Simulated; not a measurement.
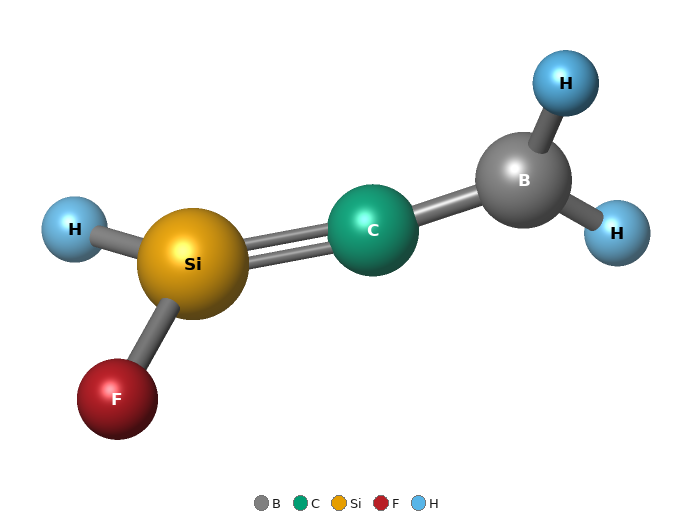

The species has charge −1 and is a spin singlet. Computed geometry: PBE0-D4/def2-TZVPD optimisation. No frequency run is at hand to confirm it as a minimum. Method: RKS PBE0-D4/def2-TZVPPD.

Question: What is the HOMO energy (Kohn–Sham orbital)?

Answer: −0.78 eV.

Question: Give the dispersion correction at this level.

Answer: −12.0 kJ/mol.

Timing: the PBE0-D4/def2-TZVPPD run behind this (7 atoms in its input) took 2.5 s of wall time on 2 threads of AMD EPYC 9R14. The host was shared with other jobs. The program was a development build.
